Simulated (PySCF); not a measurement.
# Geometry relaxation of C2H5N3Si

- system: C2H5N3Si, SMILES [SiH3]n1cnnc1
- method: PBE0-D3(BJ)/def2-SVP geometry optimisation, gas phase (PySCF 2.14.0)

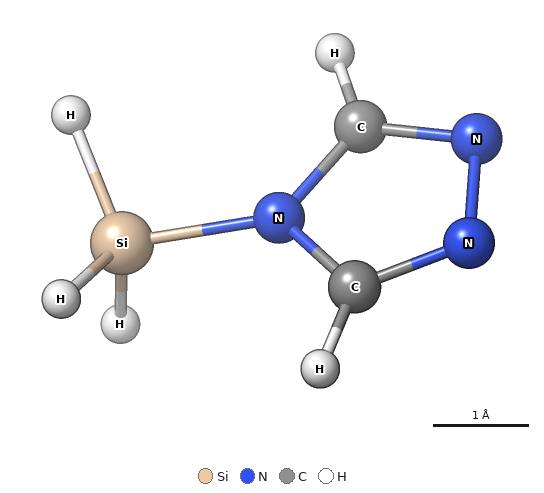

Fig. 1: The starting structure (ball-and-stick view, seen at a tilt). Bond lengths as drawn: C–H 1.06 to 1.08 Å, C–N 1.29 to 1.36 Å, H–Si 1.46 to 1.48 Å, N–N 1.36 Å and N–Si 1.73 Å.

### Summary

| quantity | value |
| --- | --- |
| outcome | converged |
| total energy | −532.289666 hartree |
| dipole moment | 5.67 D |
| point group | Cs |
| hardware | 1 CPU thread, shared host |
| wall time | 54 s |
| peak memory | 0.46 GiB |

### Input
```
{"job": {"xc": "PBE0", "basis": "def2-SVP", "d3": "d3bj", "grid": 1, "shake": 0.01, "kind": "geom"}, "charge": 0, "multiplicity": 1}
Si    -1.615730     0.113720    -0.044980
N      0.106460    -0.007690     0.010870
C      1.045790     0.880010    -0.419290
N      2.291010     0.420990    -0.233780
N      2.134670    -0.811420     0.312640
C      0.872500    -1.041490     0.459180
H     -1.897420     1.564800     0.082580
H     -2.047560    -0.396630    -1.342930
H     -2.123530    -0.638290     1.101510
H      0.824430     1.833100    -0.823640
H      0.447500    -1.942920     0.882180
```

The first line tells a small driver script what to run in PySCF; the rest is the geometry in Å.

Run as:
```bash
OMP_NUM_THREADS=1 python <driver script> task.json out
```

### What the program printed
```
step   0  E = -532.28405325  max force = 0.042290
step   1  E = -532.28801399  max force = 0.010845
step   2  E = -532.28727251  max force = 0.016798
step   3  E = -532.28928067  max force = 0.005016
step   4  E = -532.28935123  max force = 0.002344
step   5  E = -532.28950673  max force = 0.001273
step   6  E = -532.28963492  max force = 0.001935
step   7  E = -532.28962027  max force = 0.003022
step   8  E = -532.28966467  max force = 0.000301
step   9  E = -532.28966577  max force = 0.000233
optimisation converged
```

### Trajectory as extended XYZ (Å, eV, eV/Å), 10 frames, from step=0 to step=9
```
11
Properties=species:S:1:pos:R:3:forces:R:3 step=0 energy=-14484.18685
Si   -1.6157    0.1137   -0.0450   -0.8092   0.6845  -0.0227
N     0.1065   -0.0077    0.0109    1.4503   0.1570   0.0405
C     1.0458    0.8800   -0.4193    2.1167  -0.8016   0.4254
N     2.2910    0.4210   -0.2338   -2.1746   0.2932  -0.2600
N     2.1347   -0.8114    0.3126    0.8545  -0.0491   0.1472
C     0.8725   -1.0415    0.4592   -0.1800  -0.6275   0.1813
H    -1.8974    1.5648    0.0826   -0.1660   0.0624  -0.0177
H    -2.0476   -0.3966   -1.3429   -0.3948  -0.2425  -0.4083
H    -2.1235   -0.6383    1.1015   -0.2663  -0.3128   0.2829
H     0.8244    1.8331   -0.8236   -0.3465   1.0897  -0.4827
H     0.4475   -1.9429    0.8822   -0.0841  -0.2533   0.1140
11
Properties=species:S:1:pos:R:3:forces:R:3 step=1 energy=-14484.29462
Si   -1.6004    0.2571    0.1755    0.0400  -0.0954  -0.0680
N     0.1722    0.0332    0.1313   -0.0493   0.1247   0.1816
C     1.0961    0.8348   -0.5004   -0.1996  -0.3449  -0.5577
N     2.2222    0.1994   -0.6724    0.1489   0.3549   0.5005
N     2.1065   -1.0142   -0.0688   -0.1863  -0.1387  -0.1124
C     0.8884   -1.1118    0.3888    0.0729   0.0977  -0.1953
H    -1.8596    1.7127    0.3031    0.0194   0.0429   0.0562
H    -2.1936   -0.2591   -1.0920    0.0293   0.0277   0.0271
H    -2.1206   -0.5305    1.3219    0.0219   0.0311   0.0718
H     0.8574    1.8321   -0.8804    0.0820  -0.1048   0.0734
H     0.4691   -1.9770    0.9017    0.0209   0.0049   0.0228
11
Properties=species:S:1:pos:R:3:forces:R:3 step=2 energy=-14484.27445
Si   -1.6083    0.2554    0.1808   -0.0047  -0.0019  -0.0429
N     0.1593    0.0303    0.0975    0.0325  -0.3411  -0.6892
C     1.0907    0.8052   -0.5528    0.1353   0.6816   0.6892
N     2.2691    0.2521   -0.5404   -0.2879  -0.3020  -0.8638
N     2.1146   -1.0031   -0.0391   -0.0031   0.0796   0.5786
C     0.8746   -1.1159    0.3466    0.0893  -0.1480   0.2624
H    -1.8498    1.7159    0.3155    0.0025  -0.0043   0.0253
H    -2.2367   -0.2640   -1.0654   -0.0118   0.0105   0.0063
H    -2.0908   -0.5141    1.3580    0.0296   0.0257   0.0187
H     0.8679    1.8013   -0.9352    0.0243   0.0387   0.0564
H     0.4471   -1.9868    0.8429   -0.0060  -0.0388  -0.0410
11
Properties=species:S:1:pos:R:3:forces:R:3 step=3 energy=-14484.32909
Si   -1.6075    0.2516    0.1702    0.0094   0.0197   0.0271
N     0.1594    0.0235    0.0890   -0.0456  -0.1211  -0.2579
C     1.0905    0.8176   -0.5386   -0.0127   0.0611   0.1249
N     2.2490    0.2281   -0.6012    0.0113  -0.0058   0.0240
N     2.1150   -0.9987   -0.0252   -0.0370  -0.0576  -0.0575
C     0.8766   -1.1175    0.3604    0.0867   0.0984   0.1503
H    -1.8437    1.7124    0.3129   -0.0036  -0.0037   0.0144
H    -2.2403   -0.2613   -1.0761   -0.0023   0.0054   0.0034
H    -2.0867   -0.5175    1.3488    0.0048   0.0160   0.0108
H     0.8719    1.8220   -0.9007   -0.0060  -0.0053  -0.0228
H     0.4535   -1.9837    0.8689   -0.0050  -0.0071  -0.0167
11
Properties=species:S:1:pos:R:3:forces:R:3 step=4 energy=-14484.33101
Si   -1.6097    0.2489    0.1656    0.0172   0.0380   0.0565
N     0.1565    0.0201    0.0748    0.0347  -0.0390  -0.0264
C     1.0940    0.8203   -0.5341   -0.0132  -0.0121  -0.0184
N     2.2509    0.2265   -0.5988    0.0106   0.0183  -0.0288
N     2.1126   -1.0053   -0.0341    0.0085   0.0805   0.1205
C     0.8787   -1.1127    0.3665   -0.0445  -0.0729  -0.0690
H    -1.8441    1.7096    0.3126   -0.0045   0.0008   0.0040
H    -2.2536   -0.2629   -1.0752    0.0059   0.0010   0.0011
H    -2.0797   -0.5159    1.3506    0.0001   0.0050   0.0044
H     0.8782    1.8256   -0.8953   -0.0031  -0.0072  -0.0192
H     0.4539   -1.9776    0.8757   -0.0116  -0.0124  -0.0248
11
Properties=species:S:1:pos:R:3:forces:R:3 step=5 energy=-14484.33524
Si   -1.6097    0.2497    0.1653    0.0104   0.0360   0.0626
N     0.1541    0.0119    0.0597   -0.0291  -0.0448  -0.0654
C     1.0922    0.8174   -0.5402    0.0062  -0.0246   0.0179
N     2.2550    0.2334   -0.5839    0.0248   0.0094   0.0097
N     2.1188   -0.9956   -0.0122    0.0297   0.0366   0.0171
C     0.8782   -1.1168    0.3618   -0.0264  -0.0010  -0.0055
H    -1.8358    1.7112    0.3182   -0.0013   0.0009  -0.0045
H    -2.2681   -0.2573   -1.0694    0.0007  -0.0024  -0.0019
H    -2.0714   -0.5106    1.3566   -0.0043  -0.0032  -0.0023
H     0.8735    1.8191   -0.9093   -0.0058  -0.0051  -0.0164
H     0.4510   -1.9860    0.8617   -0.0048  -0.0018  -0.0114
11
Properties=species:S:1:pos:R:3:forces:R:3 step=6 energy=-14484.33873
Si   -1.6123    0.2506    0.1657   -0.0027   0.0289   0.0432
N     0.1456   -0.0066    0.0213    0.0465  -0.0480  -0.0671
C     1.0913    0.8095   -0.5503    0.0127   0.0995  -0.0267
N     2.2664    0.2488   -0.5515   -0.0536  -0.0053   0.0625
N     2.1312   -0.9770    0.0275    0.0042  -0.0339  -0.0558
C     0.8789   -1.1208    0.3518   -0.0057  -0.0249   0.0750
H    -1.8197    1.7139    0.3287    0.0055  -0.0008  -0.0149
H    -2.3046   -0.2463   -1.0542   -0.0035  -0.0057  -0.0014
H    -2.0550   -0.5024    1.3690   -0.0028  -0.0133  -0.0120
H     0.8678    1.8040   -0.9358   -0.0062   0.0029  -0.0100
H     0.4483   -1.9971    0.8362    0.0057   0.0005   0.0071
11
Properties=species:S:1:pos:R:3:forces:R:3 step=7 energy=-14484.33833
Si   -1.6096    0.2520    0.1653   -0.0097  -0.0109   0.0286
N     0.1443   -0.0216    0.0031   -0.1554   0.0265  -0.0020
C     1.0841    0.8105   -0.5553    0.0476  -0.1321   0.0844
N     2.2636    0.2601   -0.5330    0.0674  -0.0284  -0.0276
N     2.1346   -0.9694    0.0404    0.0684   0.0257  -0.0264
C     0.8809   -1.1288    0.3512   -0.0032   0.1292  -0.0434
H    -1.8010    1.7174    0.3290    0.0041   0.0007  -0.0131
H    -2.3184   -0.2387   -1.0476   -0.0087  -0.0030  -0.0002
H    -2.0477   -0.4970    1.3725   -0.0087  -0.0109  -0.0082
H     0.8539    1.8008   -0.9480   -0.0027  -0.0066   0.0064
H     0.4528   -2.0089    0.8307    0.0009   0.0098   0.0013
11
Properties=species:S:1:pos:R:3:forces:R:3 step=8 energy=-14484.33954
Si   -1.6120    0.2506    0.1669   -0.0012   0.0055   0.0138
N     0.1440   -0.0140    0.0091   -0.0042  -0.0098  -0.0090
C     1.0887    0.8105   -0.5530    0.0144  -0.0044   0.0070
N     2.2661    0.2548   -0.5412    0.0040   0.0014   0.0018
N     2.1339   -0.9731    0.0336    0.0026   0.0110  -0.0155
C     0.8804   -1.1230    0.3509   -0.0132   0.0056   0.0110
H    -1.8105    1.7151    0.3283    0.0021   0.0004  -0.0069
H    -2.3149   -0.2436   -1.0483   -0.0032  -0.0024   0.0006
H    -2.0512   -0.5027    1.3711   -0.0009  -0.0062  -0.0047
H     0.8621    1.8025   -0.9431   -0.0013  -0.0017  -0.0002
H     0.4511   -2.0006    0.8339    0.0009   0.0006   0.0021
11
Properties=species:S:1:pos:R:3:forces:R:3 step=9 energy=-14484.33957
Si   -1.6121    0.2500    0.1675    0.0001   0.0039   0.0045
N     0.1438   -0.0143    0.0081    0.0007  -0.0001  -0.0012
C     1.0887    0.8107   -0.5530   -0.0067   0.0120  -0.0031
N     2.2664    0.2562   -0.5414   -0.0091  -0.0113   0.0068
N     2.1340   -0.9717    0.0329    0.0118  -0.0106   0.0027
C     0.8806   -1.1226    0.3510    0.0037   0.0096  -0.0052
H    -1.8102    1.7148    0.3274    0.0004  -0.0002  -0.0031
H    -2.3163   -0.2448   -1.0468   -0.0014  -0.0015   0.0009
H    -2.0507   -0.5041    1.3714    0.0004  -0.0028  -0.0017
H     0.8614    1.8025   -0.9432   -0.0021   0.0003  -0.0004
H     0.4520   -2.0002    0.8345    0.0022   0.0007  -0.0001
```

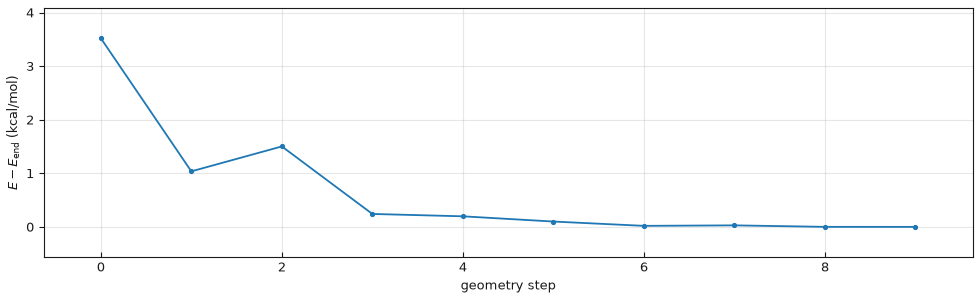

Fig. 2: Progress of the relaxation, step by step (steps are counted from 0).

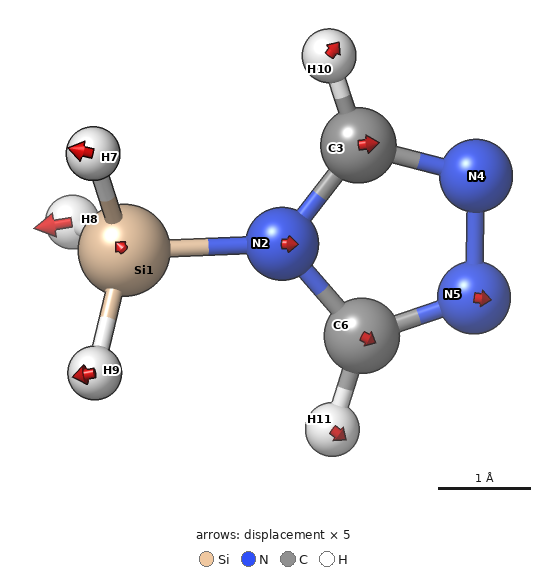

Fig. 3: The starting structure with the displacements as red arrows, magnified 5 times (ball-and-stick view, seen at a tilt). The two geometries are laid on each other by the best rigid fit. H8 moves most after the best rigid fit: 0.087 Å. Largest moves by element: H 0.087 Å, C 0.048 Å, N 0.040 Å, Si 0.029 Å. Among the contacts that change: Si1–N2 1.727 → 1.783 Å, C3–N4 1.340 → 1.302 Å, C3–H10 1.059 → 1.090 Å, Si1–H8 1.460 → 1.488 Å. Among the angles that change: H8–Si1–H9 114.5° → 110.6°, N2–Si1–H8 107.4° → 110.1°, C3–N4–N5 105.1° → 107.4°. The energy falls by 3.52 kcal/mol in 9 geometry steps. The largest force component goes from 2.2 to 0.012 eV/Å. (Atoms are counted from 1 in the order of the input.)

Hardware used: one thread of Arm Neoverse V1. The machine was shared with other jobs.
